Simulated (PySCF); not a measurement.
Input file:

```
{"job": {"xc": "PBE0", "basis": "pcSseg-1", "kind": "nmr", "pop": true}, "charge": 0, "multiplicity": 1}
C     -2.623671    -0.783312    -0.394821
C     -1.639752     0.336745    -0.096686
C     -0.215720     0.016619    -0.534837
C      0.763237     1.140139    -0.235188
S      2.463782     0.849856    -0.791347
C      2.984556    -0.420014     0.379684
H     -3.643123    -0.525403    -0.070329
H     -2.336400    -1.714764     0.119309
H     -2.662860    -1.003024    -1.473754
H     -1.646774     0.559650     0.985074
H     -1.971862     1.265327    -0.594495
H      0.117160    -0.910103    -0.035230
H     -0.191382    -0.197096    -1.616987
H      0.777153     1.377824     0.843045
H      0.456983     2.063122    -0.754374
H      2.892698    -0.066474     1.418537
H      2.422397    -1.357954     0.258945
H      4.044816    -0.624821     0.174271
```

Run with:

```sh
OMP_NUM_THREADS=1 python ens_run.py task.json out
```

Geometry: PBE0-D3(BJ)/def2-SVP.

Theory: PBE0/pcSseg-1, SCF density, gas phase, non-relativistic in PySCF 2.14.0.

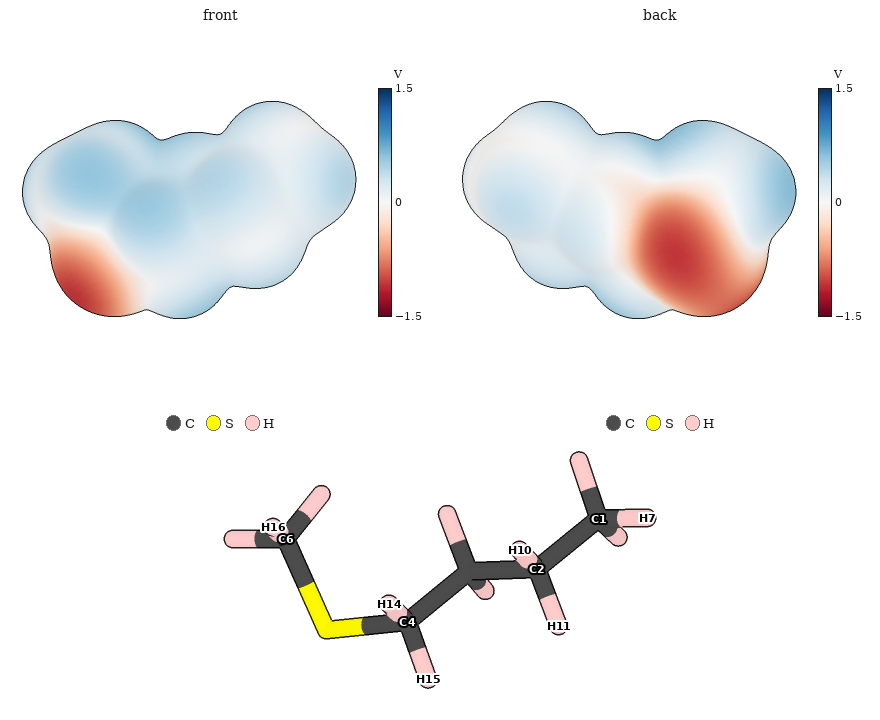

C5H12S (SMILES CCCCSC). The molecular electrostatic potential painted on the density surface at 0.001 e/bohr³, seen from the front and from behind; the colour scale runs from red (negative) to blue (positive). The bare structure is drawn below in the same view.

Describe the electrostatic potential map.

The most negative region (about −1.1 V) lies over S5, the most positive (about +0.6 V) over H12, H16, H17 and H18.

How polar is the molecule by this calculation?

Its dipole moment is 1.76 D.

Time and hardware: the PBE0/pcSseg-1 NMR shielding run behind this (18 atoms in its input) took 18 s of wall time on one thread of Intel Xeon 6975P-C, with a peak memory of 1 GiB. The host was shared with other jobs, which can slow a run.
